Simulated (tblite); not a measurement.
Saddle-point search, with input and output: C₆H₁₃N

- system: C₆H₁₃N
- method: GFN2-xTB saddle search (eigenvector following) and harmonic vibrations, gas phase (tblite 0.8.0)

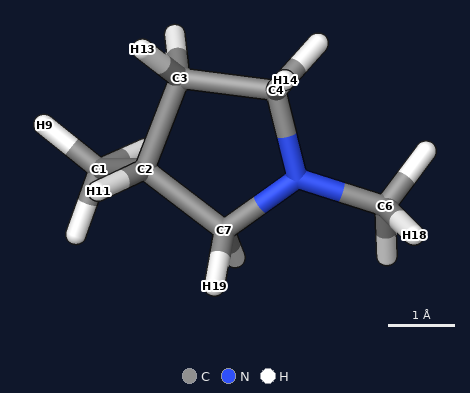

*The input geometry (stick view, seen at a tilt; atoms are numbered from 1 in the order of the input).*

Bond lengths as drawn: C–C 1.52 to 1.54 Å, C–H 1.09 to 1.10 Å and C–N 1.43 Å.

Input:
```
{"job": {"xc": "GFN2-xTB", "basis": "xTB", "kind": "saddle"}, "charge": 0, "multiplicity": 1}
C      2.152067    -0.930424     0.335400
C      1.221634     0.013909    -0.418174
C      0.803996     1.219427     0.446255
C     -0.725723     1.303374     0.374822
N     -1.150479     0.091122    -0.260250
C     -2.472981    -0.424149    -0.123598
C     -0.086212    -0.699212    -0.803372
H      1.653445    -1.305014     1.227111
H      3.066718    -0.424489     0.636899
H      2.418886    -1.777101    -0.293571
H      1.728171     0.365114    -1.320766
H      1.125253     1.063504     1.475657
H      1.264552     2.140150     0.090400
H     -1.044513     2.188684    -0.202577
H     -1.168002     1.397343     1.378113
H     -2.449893    -1.516907    -0.127539
H     -2.920720    -0.094682     0.818967
H     -3.133175    -0.097643    -0.942192
H     -0.175405    -0.791433    -1.898735
H     -0.107620    -1.721572    -0.392850
```

The first line tells a small driver script what to run in tblite; the rest is the geometry in Å.

Run on 1 CPU thread, shared host.

Command:
```bash
OMP_NUM_THREADS=1 python <driver script> task.json out
```

What the program printed:
```
step      E/eV     max force
  0    -609.44451   0.0811
  1    -609.45408   0.0748
  2    -609.46359   0.1698
  3    -609.45859   0.0466
  4    -609.46458   0.0572
  5    -609.47146   0.0732
  6    -609.47912   0.0475
  7    -609.48915   0.0961
  8    -609.48346   0.0318
  9    -609.48922   0.0371
 10    -609.49453   0.0541
 11    -609.49963   0.0360
 12    -609.50605   0.0441
 13    -609.51102   0.0716
 14    -609.51561   0.0701
 15    -609.52241   0.0736
 16    -609.52768   0.0589
 17    -609.53250   0.0600
 18    -609.53624   0.0632
 19    -609.53814   0.0798
 20    -609.53619   0.3368
 21    -609.53901   0.0308
 22    -609.53937   0.0574
 23    -609.53955   0.0173
 24    -609.53806   0.2277
 25    -609.53975   0.0054
 26    -609.54003   0.0231
 27    -609.53988   0.0062
 28    -609.53999   0.0057
 29    -609.54013   0.0175
 30    -609.54026   0.0216
 31    -609.54039   0.0122
 32    -609.54049   0.0274
 33    -609.54058   0.0292
 34    -609.54064   0.0093
 35    -609.54049   0.0719
 36    -609.54068   0.0082
 37    -609.54070   0.0173
 38    -609.54072   0.0017
lowest wavenumbers (cm-1): -295.3 46.3 88.4 157.2 214.3 260.3
```

Trajectory as extended XYZ (Å, eV, eV/Å), 5 of the 12 frames kept, from step=0 to step=38:
```
20
Properties=species:S:1:pos:R:3:forces:R:3 step=0 energy=-609.44451
C     2.1521   -0.9304    0.3354    0.0200   0.0030  -0.0070
C     1.2216    0.0139   -0.4182   -0.0090  -0.0130   0.0180
C     0.8040    1.2194    0.4463   -0.0060  -0.0180   0.0090
C    -0.7257    1.3034    0.3748   -0.0140  -0.0120  -0.0090
N    -1.1505    0.0911   -0.2603    0.0360   0.0410  -0.0600
C    -2.4730   -0.4241   -0.1236   -0.0290  -0.0070   0.0070
C    -0.0862   -0.6992   -0.8034   -0.0230   0.0100   0.0040
H     1.6534   -1.3050    1.2271    0.0320  -0.0130   0.0090
H     3.0667   -0.4245    0.6369    0.0000   0.0310  -0.0210
H     2.4189   -1.7771   -0.2936    0.0230  -0.0040   0.0080
H     1.7282    0.3651   -1.3208    0.0020  -0.0060   0.0090
H     1.1253    1.0635    1.4757   -0.0060  -0.0100   0.0170
H     1.2646    2.1402    0.0904    0.0030  -0.0200   0.0100
H    -1.0445    2.1887   -0.2026    0.0060  -0.0110  -0.0150
H    -1.1680    1.3973    1.3781   -0.0170  -0.0110  -0.0130
H    -2.4499   -1.5169   -0.1275    0.0010   0.0080   0.0080
H    -2.9207   -0.0947    0.8190    0.0230   0.0120   0.0060
H    -3.1332   -0.0976   -0.9422   -0.0060  -0.0020   0.0060
H    -0.1754   -0.7914   -1.8987   -0.0080   0.0180   0.0060
H    -0.1076   -1.7216   -0.3928   -0.0270   0.0050   0.0090
20
Properties=species:S:1:pos:R:3:forces:R:3 step=10 energy=-609.49453
C     2.2184   -0.9166    0.2452   -0.0010   0.0030  -0.0070
C     1.2010    0.0240   -0.3895    0.0060  -0.0010   0.0050
C     0.7562    1.1340    0.5771    0.0010   0.0040   0.0160
C    -0.7235    1.3595    0.2541    0.0030   0.0080   0.0010
N    -1.1667    0.0918   -0.2413   -0.0090   0.0050   0.0040
C    -2.4815   -0.4248   -0.0590   -0.0270  -0.0070   0.0090
C    -0.1021   -0.7018   -0.7803    0.0010  -0.0050   0.0070
H     1.7951   -1.3848    1.1322    0.0170   0.0020  -0.0150
H     3.1127   -0.3703    0.5377    0.0030   0.0060  -0.0090
H     2.5060   -1.6994   -0.4535    0.0030   0.0110  -0.0070
H     1.6447    0.4756   -1.2815   -0.0130   0.0010   0.0100
H     0.8615    0.7873    1.6065   -0.0160  -0.0040  -0.0200
H     1.3476    2.0410    0.4571   -0.0110  -0.0260   0.0210
H    -0.8380    2.1593   -0.5013    0.0130  -0.0170   0.0040
H    -1.2987    1.6537    1.1393    0.0050   0.0060  -0.0230
H    -2.4361   -1.5039    0.1288   -0.0160   0.0510  -0.0070
H    -2.9548    0.0540    0.8031    0.0150  -0.0200  -0.0480
H    -3.1295   -0.2619   -0.9372    0.0240  -0.0080   0.0370
H    -0.1786   -0.7985   -1.8766   -0.0010  -0.0110   0.0100
H    -0.1335   -1.7185   -0.3609    0.0010   0.0020   0.0120
20
Properties=species:S:1:pos:R:3:forces:R:3 step=20 energy=-609.53619
C     2.3771   -0.8187    0.0440   -0.0100  -0.0020   0.0030
C     1.1486   -0.0104   -0.3444    0.0080   0.0050   0.0010
C     0.7439    1.0356    0.7003   -0.0020   0.0020   0.0000
C    -0.7199    1.3154    0.3611   -0.0080   0.0080  -0.0010
N    -1.1847    0.0651   -0.1688   -0.0580   0.0540   0.0140
C    -2.5591   -0.2973   -0.2781   -0.1470   0.0860   0.0260
C    -0.1262   -0.8510   -0.4821   -0.0020  -0.0020   0.0020
H     2.2116   -1.3327    0.9890    0.0030   0.0010  -0.0080
H     3.2411   -0.1667    0.1532   -0.0050   0.0010   0.0000
H     2.6010   -1.5619   -0.7182   -0.0040   0.0020   0.0050
H     1.3376    0.4981   -1.2952   -0.0020   0.0000   0.0080
H     0.8187    0.6011    1.6985   -0.0020   0.0020  -0.0090
H     1.3635    1.9297    0.6599   -0.0010  -0.0010   0.0030
H    -0.7969    2.1287   -0.3849    0.0020  -0.0160   0.0170
H    -1.3006    1.6182    1.2429    0.0120  -0.0100  -0.0190
H    -2.7003   -1.3362    0.0522   -0.0400   0.1160  -0.0600
H    -3.1718    0.3557    0.3626    0.2030  -0.1920  -0.1880
H    -2.9377   -0.2085   -1.3174    0.0540  -0.0420   0.2150
H    -0.2365   -1.2600   -1.4951   -0.0030  -0.0110  -0.0180
H    -0.1096   -1.7042    0.2206    0.0040  -0.0030   0.0100
20
Properties=species:S:1:pos:R:3:forces:R:3 step=27 energy=-609.53988
C     2.3785   -0.8155    0.0357    0.0000   0.0000   0.0000
C     1.1465   -0.0095   -0.3444    0.0000   0.0000   0.0000
C     0.7446    1.0334    0.7045    0.0000   0.0000   0.0000
C    -0.7211    1.3112    0.3736    0.0000   0.0000   0.0000
N    -1.1851    0.0625   -0.1598    0.0010   0.0010   0.0010
C    -2.5585   -0.2946   -0.2875    0.0020   0.0000   0.0010
C    -0.1269   -0.8531   -0.4751    0.0000   0.0010   0.0000
H     2.2206   -1.3301    0.9813    0.0000  -0.0010   0.0000
H     3.2419   -0.1620    0.1391    0.0010   0.0000   0.0000
H     2.5980   -1.5584   -0.7279    0.0000   0.0000   0.0000
H     1.3282    0.5014   -1.2950    0.0000   0.0010  -0.0010
H     0.8249    0.5961    1.7008    0.0000   0.0000   0.0000
H     1.3621    1.9288    0.6641    0.0000   0.0000   0.0000
H    -0.8036    2.1275   -0.3674    0.0000   0.0000   0.0000
H    -1.2972    1.6079    1.2596    0.0000   0.0000   0.0000
H    -2.7274   -1.3143    0.0779   -0.0010  -0.0040   0.0040
H    -3.1683    0.3860    0.3060   -0.0030   0.0050   0.0010
H    -2.9103   -0.2475   -1.3306   -0.0010  -0.0010  -0.0060
H    -0.2419   -1.2667   -1.4863    0.0000   0.0000  -0.0020
H    -0.1049   -1.7033    0.2315    0.0000  -0.0010   0.0000
20
Properties=species:S:1:pos:R:3:forces:R:3 step=38 energy=-609.54072
C     2.3813   -0.8100    0.0143    0.0000   0.0000   0.0000
C     1.1428   -0.0044   -0.3447    0.0000   0.0000   0.0000
C     0.7469    1.0245    0.7202    0.0000   0.0000   0.0000
C    -0.7227    1.3021    0.4069    0.0000   0.0000   0.0000
N    -1.1871    0.0570   -0.1350    0.0000   0.0000   0.0000
C    -2.5581   -0.2936   -0.2985   -0.0010   0.0000   0.0000
C    -0.1292   -0.8506   -0.4727    0.0000   0.0000   0.0000
H     2.2335   -1.3376    0.9544    0.0000   0.0000   0.0000
H     3.2429   -0.1542    0.1190    0.0000   0.0000   0.0000
H     2.5974   -1.5419   -0.7609    0.0000   0.0000   0.0000
H     1.3136    0.5183   -1.2910    0.0000   0.0000   0.0000
H     0.8376    0.5753    1.7103    0.0000   0.0000   0.0000
H     1.3610    1.9225    0.6852    0.0000   0.0000   0.0000
H    -0.8146    2.1261   -0.3248    0.0000   0.0000   0.0000
H    -1.2890    1.5877    1.3025    0.0000   0.0000   0.0000
H    -2.7954   -1.2316    0.2234    0.0000   0.0010  -0.0010
H    -3.1831    0.4954    0.1152    0.0010  -0.0010  -0.0010
H    -2.8252   -0.4233   -1.3585    0.0000   0.0000   0.0010
H    -0.2558   -1.2521   -1.4877    0.0000   0.0000   0.0000
H    -0.0969   -1.7096    0.2226    0.0000   0.0000   0.0000
```

Key numbers:

```csv
quantity,value
outcome,converged
total energy,−609.5407 eV
point group,C1
wall time,7 s
peak memory,0.2 GiB
```

Hardware used: one thread of Intel Xeon 6975P-C. The machine was shared with other jobs.
